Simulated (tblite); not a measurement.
```xyz
15
charge 0, multiplicity 1
F     2.8617    1.1445    0.2429
C     2.5293   -0.1353    0.4928
F     2.9159   -0.8336   -0.5906
F     3.3418   -0.5341    1.4913
C     1.0807   -0.3063    0.8044
Si    0.0414    0.2884   -0.6825
O    -1.4869    0.0562   -0.2298
Si   -3.1121    0.0634   -0.3553
H     0.8646    0.2646    1.7063
H     0.9102   -1.3591    1.0245
H     0.2634    1.7136   -0.9052
H     0.3259   -0.5401   -1.8499
H    -3.4605   -0.7809   -1.4944
H    -3.5225    1.4491   -0.5633
H    -3.5572   -0.4824    0.9227
```

What structure does this define?

Formula C₂H₇F₃OSi₂. As SMILES it reads `FC(F)(F)C[SiH2]O[SiH3]`. It has no ring. Among its groups: C–F bond, Si–H bond, Si–O bond. The point group is Cs. Coordination: 2 C tetrahedral; 2 Si tetrahedral; 1 O bent.

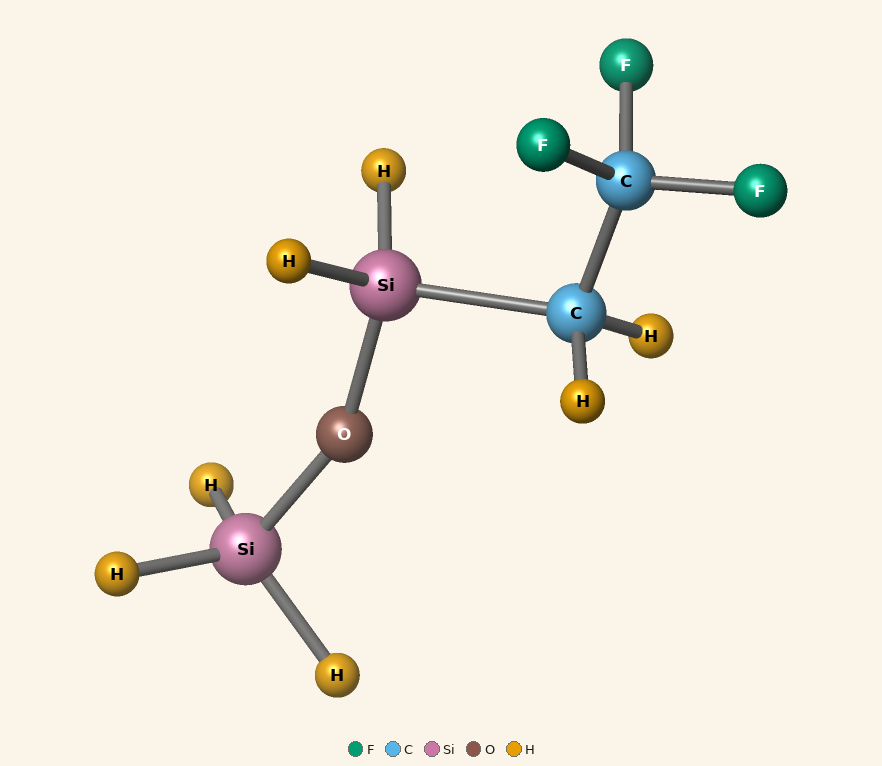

Simulated data, not a measurement (program: tblite).

Time and hardware: the GFN2-xTB harmonic vibrations run behind this (15 atoms in its input) needed 0.49 s of wall time on one thread of Arm Neoverse V2, with a peak memory of 0.18 GiB. The host was shared with other jobs.
